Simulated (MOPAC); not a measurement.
# PM6-D3H4 run of C4H6O2 (gamma-butyrolactone)

What is the vertical ionisation energy of C4H6O2 (gamma-butyrolactone) at PM6-D3H4? 

Program for the calculation: MOPAC 23.2.5.

3 further runs of the same task are left out: 3 set aside as unsound or not needed.

## (1) The structure to begin with

C4H6O2 has 12 atoms, charge 0, and is taken as a singlet. As SMILES, `O=C1CCCO1`. The shape was relaxed beforehand at PM6-D3H4. This is one conformer, not always the lowest.

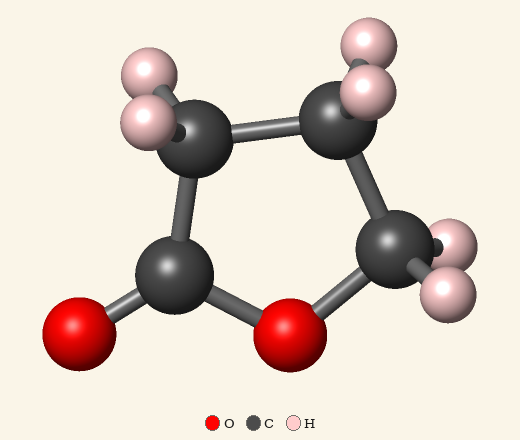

The structure, seen from a chosen angle (oxygen red, carbon dark grey, hydrogen pink).

## (2) The harmonic vibrations at PM6-D3H4

The input, calc.mop:

```
PM6-D3H4 FORCE THERMO(298,398,100) AUX(PRECISION=6) T=10M THREADS=1
C4H6O2 frequencies
O=C1CCCO1
O -1.489392 1 -0.869876 1 2.006476 1
C -0.857663 1 -0.450593 1 1.076453 1
C 0.637495 1 -0.334742 1 0.868510 1
C 0.816512 1 0.282593 1 -0.524662 1
C -0.612751 1 0.494432 1 -1.062863 1
O -1.540160 1 0.028129 1 -0.036514 1
H 1.098811 1 -1.348267 1 0.937801 1
H 1.071520 1 0.309805 1 1.669145 1
H 1.358756 1 1.252911 1 -0.461481 1
H 1.388478 1 -0.401677 1 -1.191105 1
H -0.844541 1 -0.128929 1 -1.951129 1
H -0.873506 1 1.563149 1 -1.208329 1
```

The run is started by

```
$ mopac calc.mop
```

calc.out (excerpt; [...] marks lines left out):

```text
MOPAC v23.2.5
PM6-D3H4 CALCULATION RESULTS
[...]
           Empirical Formula: C4 H6 O2  =    12 atoms
      MOLECULAR POINT GROUP   :   Cs
[...]
 DIPOLE           X         Y         Z       TOTAL
 POINT-CHG.     5.068     1.891     0.000     5.409
 HYBRID        -0.333    -0.060    -0.000     0.339
 SUM            4.735     1.831    -0.000     5.076
          GRADIENT NORM =   0.04715
[...]
          ZERO POINT ENERGY      57.109 KCAL/MOL
[...]
 FREQUENCY            74.01         C  3 -- C  4         +20.0% (778.5%)      0.0%
[...]
 FREQUENCY           155.76         C  5 -- O  6         +24.7% (272.5%)      0.0%
[...]
 FREQUENCY          2665.00         C  4 -- H  9         +27.3% ( 54.2%)     97.9%
[...]
 FREQUENCY          2758.59         C  5 -- H 11         +49.1% ( 68.2%)     97.6%
[...]
 FREQUENCY          2775.45         C  3 -- H  7         +35.1% ( 57.7%)     97.5%
[...]
 FREQUENCY          2783.64         C  4 -- H  9         +35.2% ( 57.5%)     97.9%
[...]
   TEMP. (K)   PARTITION FUNCTION   H.O.F.    ENTHALPY  HEAT CAPACITY ENTROPY
                                   KCAL/MOL   CAL/MOLE    CAL/K/MOL  CAL/K/MOL
 298.00  VIB.     0.9486D+01                  1654.4664    13.1010    10.0228
         ROT.     0.1102D+06                   888.2803     2.9808    26.0517
         INT.     0.1045D+07                  2542.7467    16.0818    36.0745
         TRA.     0.7722D+27                  1480.4672     4.9680    39.2693
         TOT.                      -87.064    4023.2139    21.0498    75.3438
 298.00  VIB.     0.9486D+01                  1654.4664    13.1010    10.0228
         ROT.     0.1102D+06                   888.2803     2.9808    26.0517
[...]
           FORCE CONSTANT IN CARTESIAN COORDINATES (Millidynes/A)
    ATOM   CHEMICAL       X               Y               Z
   NUMBER   SYMBOL  FORCE CONSTANT  FORCE CONSTANT  FORCE CONSTANT
      1       O       14.138408        1.052339        0.381311
      2       C       16.196435        6.933829        2.682236
      3       C        7.032914        7.409539        6.201380
      4       C        7.442273        6.741823        6.527141
      5       C        6.348432        7.188004        6.439546
      6       O        6.908875        5.964624        0.729672
      7       H        0.793903        1.784655        2.904610
      8       H        0.794367        1.784109        2.904692
      9       H        1.656635        1.001389        2.938169
     10       H        1.658439        1.001644        2.936111
[...]
 * JOB ENDED NORMALLY *
[...]
```

Wall time 0.16 s (1 thread of Arm Neoverse V2, shared host).

## (3) The doublet cation: a single-point energy at PM6-D3H4

The input, input.mop:

```
DISP 1SCF CHARGE=1 PM6-D3H4 AUX(PRECISION=6) T=10M THREADS=1


O     -1.489392 +1    -0.869876 +1     2.006476 +1
C     -0.857663 +1    -0.450593 +1     1.076453 +1
C      0.637495 +1    -0.334742 +1     0.868510 +1
C      0.816512 +1     0.282593 +1    -0.524662 +1
C     -0.612751 +1     0.494432 +1    -1.062863 +1
O     -1.540160 +1     0.028129 +1    -0.036514 +1
H      1.098811 +1    -1.348267 +1     0.937801 +1
H      1.071520 +1     0.309805 +1     1.669145 +1
H      1.358756 +1     1.252911 +1    -0.461481 +1
H      1.388478 +1    -0.401677 +1    -1.191105 +1
H     -0.844541 +1    -0.128929 +1    -1.951129 +1
H     -0.873506 +1     1.563149 +1    -1.208329 +1
```

The run is started by

```
$ mopac input.mop
```

input.out (excerpt; [...] marks lines left out):

```text
MOPAC v23.2.5
PM6-D3H4 CALCULATION RESULTS
[...]
           Empirical Formula: C4 H6 O2  =    12 atoms
      MOLECULAR POINT GROUP   :   Cs
[...]
     SCF FIELD WAS ACHIEVED
[...]
                              SUM =        154.75915 KCAL/MOL = FINAL HEAT OF FORMATION
          TOTAL ENERGY            =      -1144.36269 EV
          ELECTRONIC ENERGY       =      -4190.46550 EV
          CORE-CORE REPULSION     =       3046.10282 EV
          COSMO AREA              =        116.83 SQUARE ANGSTROMS
          COSMO VOLUME            =        103.68 CUBIC ANGSTROMS
          IONIZATION POTENTIAL    =         16.485649 EV
          ALPHA SOMO LUMO (EV)    =        -16.937 -5.792
          BETA  SOMO LUMO (EV)    =        -16.486 -9.839
          NO. OF ALPHA ELECTRONS  =         17
          NO. OF BETA  ELECTRONS  =         16
          MOLECULAR WEIGHT        =         86.0902         POINT GROUP:  Cs
[...]
              NET ATOMIC CHARGES AND DIPOLE CONTRIBUTIONS
  ATOM NO.   TYPE          CHARGE      No. of ELECS.   s-Pop       p-Pop
    1          O          -0.146768        6.1468     1.86528     4.28149
    2          C           0.446731        3.5533     1.14342     2.40985
    3          C          -0.377601        4.3776     1.11727     3.26033
    4          C          -0.284913        4.2849     1.10519     3.17972
    5          C          -0.113080        4.1131     1.15646     2.95662
    6          O           0.106493        5.8935     1.88688     4.00663
    7          H           0.231160        0.7688     0.76884
    8          H           0.231148        0.7689     0.76885
    9          H           0.203886        0.7961     0.79611
   10          H           0.203924        0.7961     0.79608
   11          H           0.249575        0.7504     0.75042
   12          H           0.249444        0.7506     0.75056
 DIPOLE           X         Y         Z       TOTAL
 POINT-CHG.     2.058     1.698    -3.788     4.633
 HYBRID        -0.649    -0.107     0.219     0.693
 SUM            1.409     1.591    -3.569     4.154
[...]
                    (S**2)  =    0.793279
[...]
 * JOB ENDED NORMALLY *
[...]
```

Wall time 0.04 s (1 thread of Arm Neoverse V2, shared host).

## (4) Summary of results

Level: PM6-D3H4.

| quantity | value |
| --- | --- |
| run 2, PM6-D3H4: heat of formation | -87.1 kcal/mol |
| run 2, PM6-D3H4: lowest harmonic wavenumber | 74 cm⁻¹ |
| run 2, PM6-D3H4: highest harmonic wavenumber | 2784 cm⁻¹ |
| run 2, PM6-D3H4: zero-point energy | 238.9 kJ/mol |
| doublet cation: total energy | -42.05455 Eh |
| doublet cation: HOMO energy (over α and β) | -16.49 eV |
| doublet cation: LUMO energy (over α and β) | -9.84 eV |
| doublet cation: dispersion energy | -5.43 kJ/mol |
| doublet cation: heat of formation | 154.8 kcal/mol |
| doublet cation: ⟨S²⟩ | 0.793 |
| vertical ionisation energy (to the doublet cation) | 10.486 eV |

In words: Removing an electron at fixed nuclei costs 10.49 eV (1012 kJ/mol). All 30 modes (run 2, PM6-D3H4) are real, so the shape is a minimum at this level.
